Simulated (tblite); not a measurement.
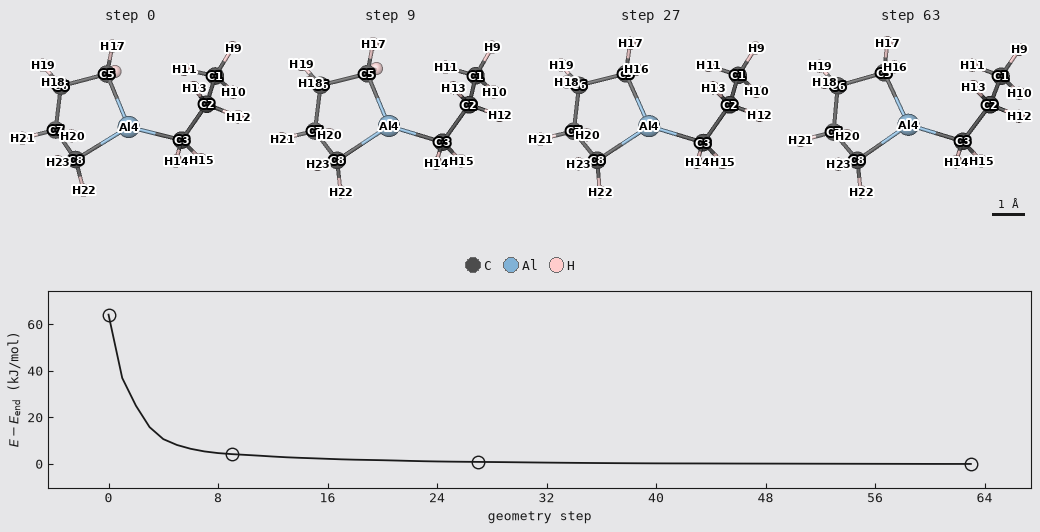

Frames of a relaxation of C₇H₁₅Al, marked on the history of the run. A ball-and-stick model, seen at a tilt.

Method: GFN2-xTB geometry optimisation, gas phase in tblite 0.8.0. 

> What happens along the run?

After 63 geometry steps the energy has fallen by 64.2 kJ/mol. The largest moves after the best rigid fit, 0.29 Å, are those of H11 and H18. Largest moves by element: H 0.29 Å, C 0.18 Å, Al 0.07 Å. Near-neighbour distances that change, for instance: C3–Al4 1.934 → 2.002 Å, C2–C3 1.491 → 1.535 Å, C6–C7 1.499 → 1.536 Å, C3–H14 1.135 → 1.101 Å. Bond angles that change, for instance: Al4–C8–H22 108.6° → 119.3°, H16–C5–H17 116.2° → 105.5°, H22–C8–H23 114.4° → 105.4°. From step 0 to 9: H22 moves most (0.12 Å), energy −60.0 kJ/mol. From step 9 to 27: H9 moves most (0.13 Å), energy −3.35 kJ/mol. From step 27 to 63: H atoms move most (0.13 Å), energy −0.88 kJ/mol.

```csv
step,"E − E(0), kJ/mol"
0,0.00
1,-27.23
2,-39.13
3,-48.36
4,-53.50
5,-56.03
6,-57.67
7,-58.79
8,-59.51
9,-59.95
10,-60.28
13,-61.31
16,-61.98
18,-62.35
21,-62.71
24,-63.11
27,-63.30
30,-63.47
32,-63.60
35,-63.75
38,-63.87
41,-63.94
43,-63.96
46,-64.01
49,-64.04
52,-64.08
55,-64.11
57,-64.13
60,-64.16
63,-64.18
```

Run time: the GFN2-xTB geometry optimisation behind this (23 atoms in its input) took 0.96 s on one thread of Arm Neoverse N1, with a peak memory of 0.18 GiB. The host was shared, so the time is rough.
